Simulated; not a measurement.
# Band structure of PtSeS

Two layers of PtSeS; a = 3.621 Å in the plane. These bands were computed with LDA (a plane-wave cutoff of 420 eV and 6 × 6 × 1 k-points). Dots are the computed points. Zero is the top of the valence band.

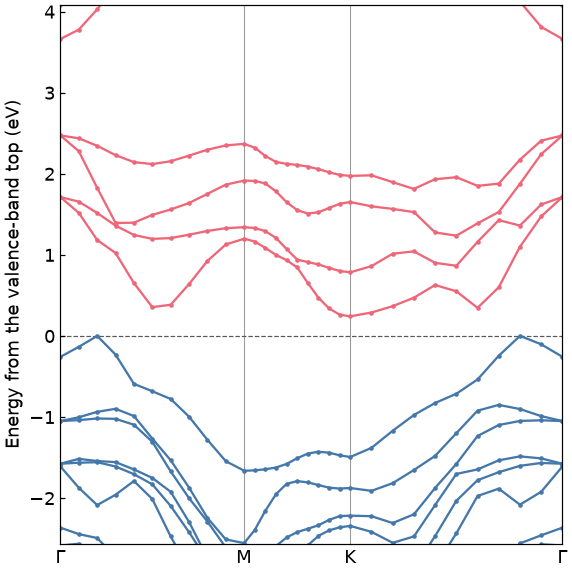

On the lines shown, the highest filled state is between Γ and K (about 20 % of the way from Γ), the lowest empty one at K. That makes an indirect gap of 0.24 eV. Vertical transitions start at 0.85 eV, between Γ and K (about 30 % of the way from Γ). Spin–orbit coupling is left out.

| point | highest filled (eV) | lowest empty (eV) | difference (eV) |
| --- | --- | --- | --- |
| Γ | −0.26 | 1.71 | 1.97 |
| M | −1.66 | 1.20 | 2.86 |
| K | −1.49 | 0.24 | 1.73 |

Run time: 12 s on 4 threads of Arm Neoverse V2, shared host (SCF and bands, LDA, PtSeS, 6 atoms, k-mesh 6×6×1, cutoff 420 eV).
